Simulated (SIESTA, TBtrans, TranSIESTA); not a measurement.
# two W(110) faces with their outer planes 3.7 Å apart: electron transport

Wanted: T(E) and the current-voltage curve of two W(110) faces with their outer planes 3.7 Å apart. The current runs along the third cell vector; the first and last atoms are layers of the leads.

Main program and level: SIESTA 5.4.2, TranSIESTA 5.4.2 and TBtrans 5.4.2; PBE, numerical atomic orbitals (SZP), PseudoDojo norm-conserving files converted to PSML; Green functions with half-infinite leads, in the first sound run; inputs show where later runs differ.

## Step 1: The starting structure

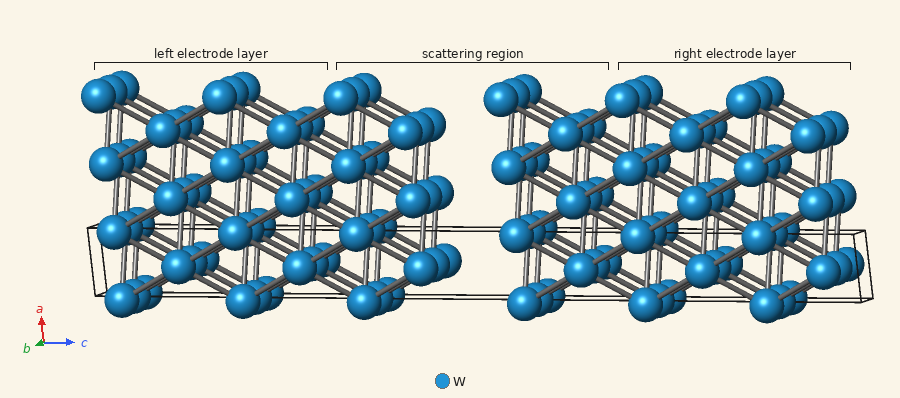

Start, viewed from the side, with the c axis across the page; tungsten blue. 3×2×1 cells are drawn. Some periodic images of atoms are drawn too.

The cell holds 12 atoms: 12 W. Cell: a = 3.180 Å, b = 2.754 Å, c = 28.435 Å, α = 90.0°, β = 90.0°, γ = 54.7°. Regions: left electrode layer, 4 atoms (4 W); scattering region, 4 atoms (4 W); right electrode layer, 4 atoms (4 W). The structure's axis is c.

Structure file:

```xyz
12
Lattice="3.1800 0.0000 0.0000 1.5900 2.2486 0.0000 0.0000 0.0000 28.4346" Properties=species:S:1:pos:R:3 pbc="T T T"
W     0.0000    0.0000    1.1243
W     1.5900    0.0000    3.3729
W     0.0000    0.0000    5.6215
W     1.5900    0.0000    7.8701
W     0.0000    0.0000   10.1187
W     1.5900    0.0000   12.3673
W     0.0000    0.0000   16.0673
W     1.5900    0.0000   18.3159
W     0.0000    0.0000   20.5645
W     1.5900    0.0000   22.8131
W     0.0000    0.0000   25.0617
W     1.5900    0.0000   27.3103
```

## Step 2: One principal layer of the lead

The half-infinite leads enter through self-energies, which come from the Hamiltonian of one bulk principal layer. This run also gives the lead's Fermi level, to which the junction is matched.

The input, ELEC.fdf:

```
SystemLabel ELEC
NumberOfAtoms 4
NumberOfSpecies 1
%block ChemicalSpeciesLabel
  1 74 W
%endblock ChemicalSpeciesLabel
LatticeConstant 1.0 Ang
%block LatticeVectors
  3.180000 0.000000 0.000000
  1.590000 2.248600 0.000000
  0.000000 0.000000 8.994398
%endblock LatticeVectors
AtomicCoordinatesFormat Ang
%block AtomicCoordinatesAndAtomicSpecies
  0.000000 0.000000 1.124300 1
  1.590000 0.000000 3.372899 1
  0.000000 0.000000 5.621499 1
  1.590000 0.000000 7.870098 1
%endblock AtomicCoordinatesAndAtomicSpecies
XC.Functional GGA
XC.Authors PBE
PAO.BasisSize SZP
PAO.EnergyShift 0.01 Ry
PAO.SplitNorm 0.15
Mesh.Cutoff 300 Ry
ElectronicTemperature 300 K
Spin non-polarized
MaxSCFIterations 200
SCF.MustConverge true
SCF.DM.Tolerance 0.0001
SCF.H.Tolerance 0.001 eV
SCF.Mixer.Method Pulay
SCF.Mixer.Weight 0.05
SCF.Mixer.History 10
WriteMullikenPop 1
%block kgrid.MonkhorstPack
  8 0 0 0.0
  0 10 0 0.0
  0 0 12 0.0
%endblock kgrid.MonkhorstPack
Diag.ParallelOverK true
TS.HS.Save true
TS.DE.Save true
```

Run with:

```console
OMP_NUM_THREADS=1 mpirun -n 4 siesta ELEC.fdf > main.lead.out
```

The program printed:

```text
[set-up: chosen lines alone; mixer, timer, moment and ruler lines and repeats of a warning are left out throughout]
                           *  WELCOME TO SIESTA  *
reinit: Reading from file ELEC.fdf
reinit: System Label: ELEC
Semicore shell(s) with  8 electrons included in the valence for W
%block PAO.Basis                 # Define Basis set
# WARNING: This information might be incomplete!
W                     5                    # Species label, number of l-shells
 n=5   0   1                         # n, l, Nzeta
   2.777
   1.000
 n=6   0   1                         # n, l, Nzeta
   6.681
   1.000
 n=5   1   1                         # n, l, Nzeta
   3.293
   1.000
 n=6   1   1                         # n, l, Nzeta
   6.681
   1.000
 n=5   2   1                         # n, l, Nzeta
   5.647
   1.000
%endblock PAO.Basis
siesta: System type = bulk
initatomlists: Number of atoms, orbitals, and projectors:      4    52   128
redata: Spin configuration                          = none
redata: Mesh Cutoff                                 =   300.0000 Ry
redata: Max. number of SCF Iter                     =      200
Total number of electrons:    56.000000
siesta: k-grid: Number of k-points = 529
Attempting to read DM from file... Failed...
InitMesh: MESH = 32 x 30 x 100 = 96000
InitMesh: Mesh cutoff (required, used) =   300.000   341.631 Ry
[...]
iscf     Eharris(eV)        E_KS(eV)     FreeEng(eV)     dDmax    Ef(eV) dHmax(eV)
   scf:    1    -8241.310044    -8251.065122    -8251.067666  1.783796 -1.749571  4.462862
   scf:    2    -8251.352922    -8251.209625    -8251.212201  0.009425 -1.821359  4.169405
   scf:    3    -8252.979791    -8252.234596    -8252.238112  0.121406 -2.802755  0.070809
   scf:    4    -8252.234769    -8252.234942    -8252.238432  0.004418 -2.763552  0.102630
   scf:    5    -8252.235731    -8252.235378    -8252.238891  0.003515 -2.787245  0.005218
   scf:    6    -8252.235373    -8252.235376    -8252.238887  0.000191 -2.785864  0.010542
   scf:    7    -8252.235386    -8252.235381    -8252.238894  0.000194 -2.788235  0.002142
mix: Pulay -- inversion failed, > SVD [rank/size] 4 / 6
   scf:    8    -8252.235381    -8252.235381    -8252.238894  0.000026 -2.788543  0.001020
   scf:    9    -8252.235381    -8252.235381    -8252.238894  0.000003 -2.788588  0.000862
SCF Convergence by DM+H criterion
max |DM_out - DM_in|         :     0.0000034184
max |H_out - H_in|      (eV) :     0.0008622606
SCF cycle converged after 9 iterations
[...]
siesta: E_KS(eV) =            -8252.2354
[...]
Max    0.000009    constrained
[...]
siesta: Final energy (eV):
siesta:  Band Struct. =   -1760.596681
siesta:       Kinetic =    2207.164867
siesta:       Hartree =     881.507677
siesta:         Edftu =       0.000000
siesta:       Eso     =       0.000000
siesta:    Ext. field =       0.000000
siesta:         Exch. =   -1680.251587
siesta:         Corr. =    -122.012317
siesta:     Bulk bias =       0.000000
siesta:   Exch.-corr. =   -1802.263905
siesta:  Ion-electron =   -4490.460292
siesta:       Ion-ion =   -5048.183729
siesta:       Ekinion =       0.000000
siesta: D3 dispersion =       0.000000
siesta:         Total =   -8252.235381
siesta:         Fermi =      -2.788588
[...]
WARNING: BASIS_ENTHALPY and BASIS_HARRIS_ENTHALPY files are deprecated. They will be removed in future releases.
[...]
Mulliken Atomic Populations:
Atom #   charge [q] valence [e]  Species
     1    -0.000000   14.000000  W
     2     0.000000   14.000000  W
     3    -0.000000   14.000000  W
     4     0.000000   14.000000  W
--------------------
 Total     0.000000
[...]
Job completed
Job completed
```

Run time: 7.8 s. Hardware: 4 MPI ranks of Intel Xeon Platinum 8488C (Sapphire Rapids), shared host; peak memory 0.71 GiB.

This step gave:

```yaml
free_energy: -8252.2389 eV
fermi_energy: -2.789 eV
orbitals: 52
largest_coupling_past_the_next_principal_layer: 0 eV
```

SIESTA lists orbital radii in bohr. The longest on the lead's atoms, 6.68 bohr, is 3.54 Å, so two such orbitals overlap up to 7.07 Å; the nearest atoms of layers two apart are 11.35 Å apart. The projectors of the pseudopotentials let the Hamiltonian reach a little farther than the overlap.

The open system couples each principal layer to its neighbours alone. The stored Hamiltonian has no element past the next layer.

(Continued in part 2 of 5.)

[Logs are printed without paths, hosts, clocks, repeated set-up lines and the standing remarks that a program may print on its own settings, such as how far it seeks lower states.]

[Hosts, paths, dates, database ids (printed as entryN), source tags and the programs' standing remarks are cut or masked in the printed files.]

[The hand estimate by Mott's formula is printed only where it lies within 25 % of the full integral.]
